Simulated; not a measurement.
# CdGaC4N4: what a guessed cell relaxes into

Where does this trial cell of CdGaC4N4 go when cell and atoms are let free?

Method: DFT PBE, scalar-relativistic, plane waves, PAW.

### 1 The system as given

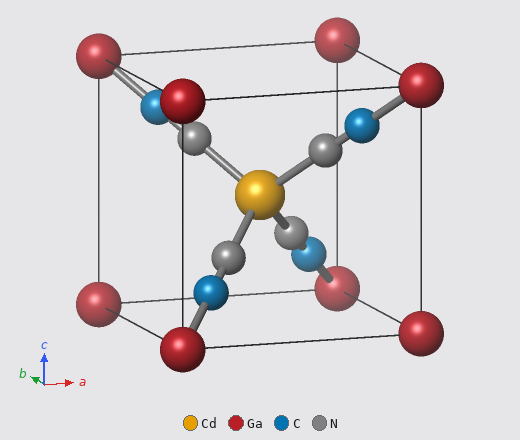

Start, viewed slightly off an axis; cadmium amber, gallium red, carbon blue, nitrogen grey. Atoms on the faces are drawn again on the opposite ones.

Coordinates:

```xyz
10
Lattice="5.9623 0.0000 0.0000 0.0000 5.9623 0.0000 0.0000 0.0000 5.9623" Properties=species:S:1:pos:R:3 pbc="T T T"
Cd    2.9811    2.9811    2.9811
Ga    0.0000    0.0000    0.0000
C     1.0947    1.0947    1.0947
C     1.0947    4.8676    4.8676
C     4.8676    1.0947    4.8676
C     4.8676    4.8676    1.0947
N     1.7702    1.7702    1.7702
N     1.7702    4.1921    4.1921
N     4.1921    1.7702    4.1921
N     4.1921    4.1921    1.7702
```

The cell is invented: two interpenetrating cyanide-bridged diamond nets (P-43m, No. 215). Its size is a rough estimate.

### 2 The guess as it stands, on a coarse mesh

The input, input.yaml:

```yaml
crystal:
  lattice:
    - [5.96229623, 0.0, 0.0]
    - [0.0, 5.96229623, 0.0]
    - [0.0, 0.0, 5.96229623]
  atoms:
    - { symbol: Cd, position: [0.5, 0.5, 0.5] }
    - { symbol: Ga, position: [0.0, 0.0, 0.0] }
    - { symbol: C, position: [0.1835964, 0.1835964, 0.1835964] }
    - { symbol: C, position: [0.1835964, 0.8164036, 0.8164036] }
    - { symbol: C, position: [0.8164036, 0.1835964, 0.8164036] }
    - { symbol: C, position: [0.8164036, 0.8164036, 0.1835964] }
    - { symbol: "N", position: [0.29689164, 0.29689164, 0.29689164] }
    - { symbol: "N", position: [0.29689164, 0.70310836, 0.70310836] }
    - { symbol: "N", position: [0.70310836, 0.29689164, 0.70310836] }
    - { symbol: "N", position: [0.70310836, 0.70310836, 0.29689164] }
basis:
  ecutwfc: 420
kpoints:
  mp_grid: { grid: [4, 4, 4] }
hamiltonian:
  xc: pbe
scf:
  occupations: { method: gaussian, width: 0.1 }
  lower_state_search: "off"
output:
  forces: true
  stress: true
  eigenvalues: true
```

The run is started by

```console
$ dft run input.yaml --threads 1 --pin off --max-ram 2560MiB --backend cpu --events-out ev --progress --plain --runs-dir out
```

Log (excerpt; [...] marks lines left out):

```text
Warning: RAYON_NUM_THREADS=1 ignored (pool sized by the plan → 1); use --threads N
[...]
Pseudopotentials: kind: paw
Pseudopotential: Cd, paw, valence charge 20, recommended cutoff 420 eV (normal), Cd.paw
Pseudopotential: Ga, paw, valence charge 13, recommended cutoff 420 eV (normal), Ga.paw
Pseudopotential: C, paw, valence charge 4, recommended cutoff 420 eV (normal), C.paw
Pseudopotential: N, paw, valence charge 5, recommended cutoff 420 eV (normal), N.paw
Functional definition: PBE
[...]
Crystal: 10 atoms, lattice volume = 211.954 Å³
Basis set: ecut = 420 eV, 4139 PW (Γ), exchange–correlation on 80×80×80 points (8 copies of the dense FFT grid, shifted against one another)
[...]
Entropy (-TS):   -0.054406 eV (-5.441 meV/atom)
Fermi energy:    4.346425 eV
[...]
--- Forces (eV/Å), atoms counted from 1 ---
  atom   1  Cd     0.00000000     0.00000000     0.00000000
  atom   2  Ga    -0.00000000     0.00000000    -0.00000000
  atom   3  C      0.61578524     0.61578524     0.61578524
  atom   4  C      0.61578524    -0.61578524    -0.61578524
  atom   5  C     -0.61578524     0.61578524    -0.61578524
  atom   6  C     -0.61578524    -0.61578524     0.61578524
  atom   7  N     -0.43637525    -0.43637525    -0.43637525
  atom   8  N     -0.43637525     0.43637525     0.43637525
[...]
--- Stress (GPa, compression-positive) ---
        4.911035      -0.000000      -0.000000
        0.000000       4.911035       0.000000
        0.000000       0.000000       4.911035
  P = ⅓ Tr σ = 4.9110 GPa (49.110 kbar)
--- Band table (eV; the first three rows and the last of 10) ---
[...]
```

It took 19 s on 1 thread of Intel Xeon at 2.50GHz (Skylake/Cascade Lake), shared host; peak memory 0.44 GiB.

From the probe: pressure 4.9 GPa, largest force 1.07 eV/Å, gap on this mesh none (metal). A guess like this is first relaxed loosely on the coarse mesh.

### 3 Spin check on a coarse mesh

The input, input.yaml:

```yaml
crystal:
  lattice:
    - [5.96229623, 0.0, 0.0]
    - [0.0, 5.96229623, 0.0]
    - [0.0, 0.0, 5.96229623]
  atoms:
    - { symbol: Cd, position: [0.5, 0.5, 0.5] }
    - { symbol: Ga, position: [0.0, 0.0, 0.0] }
    - { symbol: C, position: [0.1835964, 0.1835964, 0.1835964], spin: 1.0 }
    - { symbol: C, position: [0.1835964, 0.8164036, 0.8164036], spin: 1.0 }
    - { symbol: C, position: [0.8164036, 0.1835964, 0.8164036], spin: 1.0 }
    - { symbol: C, position: [0.8164036, 0.8164036, 0.1835964], spin: 1.0 }
    - { symbol: "N", position: [0.29689164, 0.29689164, 0.29689164], spin: 1.0 }
    - { symbol: "N", position: [0.29689164, 0.70310836, 0.70310836], spin: 1.0 }
    - { symbol: "N", position: [0.70310836, 0.29689164, 0.70310836], spin: 1.0 }
    - { symbol: "N", position: [0.70310836, 0.70310836, 0.29689164], spin: 1.0 }
basis:
  ecutwfc: 420
kpoints:
  mp_grid: { grid: [4, 4, 4] }
hamiltonian:
  xc: pbe
scf:
  occupations: { method: gaussian, width: 0.1 }
  lower_state_search: "off"
output:
  forces: true
  stress: true
  eigenvalues: true
  populations: true
magnetization:
  spin_polarized: true
```

The run is started by

```console
$ dft run input.yaml --threads 1 --pin off --max-ram 2560MiB --backend cpu --events-out ev --progress --plain --runs-dir out
```

Log (excerpt; [...] marks lines left out):

```text
[...]
SCF converged after 19 iterations
Magnetization: 0.8537 μB (34.9268 up, 34.0732 down)
Absolute magnetization: 0.8674 μB (∫|ρ↑−ρ↓|, with the PAW one-centre terms)
Spin contamination: 0.0003 ħ² per cell (⟨S²⟩ above its minimum at these occupations)
[...]
Free energy (F): -14571.743572 eV
[...]
E sigma→0 (E₀):  -14571.724383 eV
Entropy (-TS):   -0.038378 eV (-3.838 meV/atom)
Fermi energy:    4.325411 eV
[...]
--- Löwdin populations: 10 sites ---
  site symbol       q [e]    m [muB]
     0     Cd     18.4455     0.0061
     1     Ga     12.5415     0.0976
     2      C      4.0112     0.1061
     3      C      4.0112     0.1061
     4      C      4.0112     0.1061
     5      C      4.0112     0.1061
     6      N      5.3432     0.0665
     7      N      5.3432     0.0665
     8      N      5.3432     0.0665
     9      N      5.3432     0.0665
  spilling = 0.008627 (of n_electrons = 69.000000)
```

It took 69 s on 1 thread of Intel Xeon at 2.50GHz (Skylake/Cascade Lake), shared host; peak memory 0.53 GiB.

Per atom:

```tsv
atom	moment in the atom's sphere (μB)	Löwdin electrons
Cd1	0.01	18.45
Ga2	0.01	12.54
C3	0.02	4.01
C4	0.02	4.01
C5	0.02	4.01
C6	0.02	4.01
N7	0.02	5.34
N8	0.02	5.34
N9	0.02	5.34
N10	0.02	5.34
```

The Löwdin counts miss 0.60 of the 69 electrons, which the atomic orbitals do not span, so they are no charges.

The same cell is solved with trial moments on C and N. The largest site moment that stays is 0.02 μB and the cell's total 0.85 μB. The workflow keeps spin only above 0.25 μB on a site, so the next run goes without spin, although a moment survived, so a magnetic state may lie a little lower.

(Continued in part 2 of 3.)
